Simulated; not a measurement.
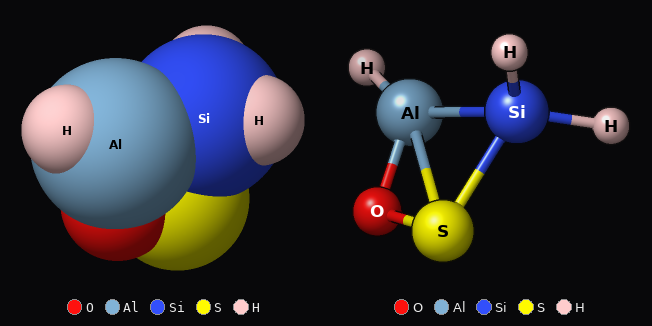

Two views of one molecule.

The computed structure is the end point of a PBE0-D4/def2-TZVP optimisation. No frequency run is at hand to confirm it as a minimum.

Identify the structure.

Formula AlH3OSSi. The point group is Cs.

The parts below concern this one geometry. Atoms keep their numbers from picture to picture.

### Dipole moment

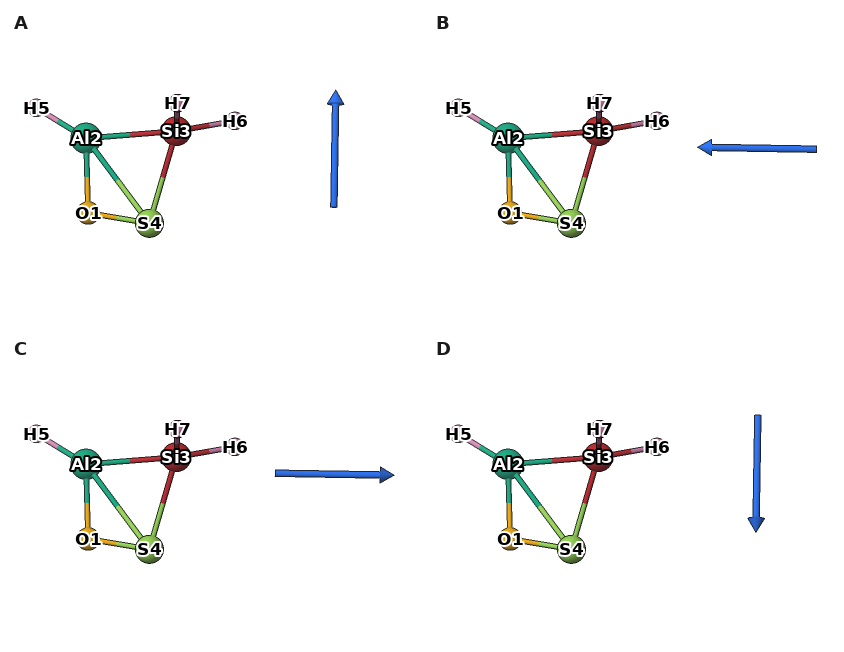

The same molecule four times, each with an arrow. No frequency run is at hand to confirm it as a minimum. Level of theory: RKS PBE0-D4/def2-TZVP.

Which arrow points along the dipole moment, from the negative to the positive end?

Answer. A. The dipole moment is 2.60 D; it points from the side of S4 to the side of H5 (the outermost atoms at the two ends).

### Electronic properties

No frequency run is at hand to confirm it as a minimum. Method: RKS PBE0-D4/def2-TZVPP.

What is the dispersion correction?

Answer. −15.7 kJ/mol.

What is the LUMO energy (Kohn–Sham orbital)?

Answer. −1.85 eV.

What is the HOMO energy (Kohn–Sham orbital)?

Answer. −6.40 eV.

### Charges

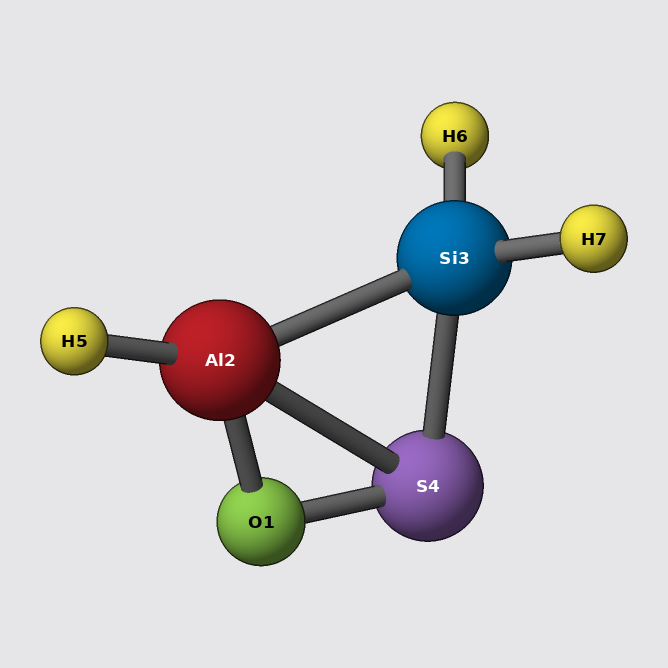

The questions are on Mulliken charges. No frequency run is at hand to confirm it as a minimum. Level of theory: RKS PBE0-D4/def2-TZVP.

Give the Mulliken charges atom by atom.

```
atom  value (e)
  O1      −0.36
 Al2       0.49
 Si3      −0.03
  S4      −0.03
  H5      −0.07
  H6       0.00
  H7       0.00
```

Mulliken values depend strongly on the basis set and can even reverse the polarity of a bond.

Wall times with 7 atoms in the input: PBE0-D4/def2-TZVPP, 4.9 s; PBE0-D4/def2-TZVP relaxation, 33 s. They ran on 2 threads of Arm Neoverse V2. Launch command: `dft run in.yaml --threads 2 --pin off --events-out ev --progress --plain --max-ram 4352MiB`. This isn't a like-for-like benchmark. The hosts were shared, and the program was a development build.
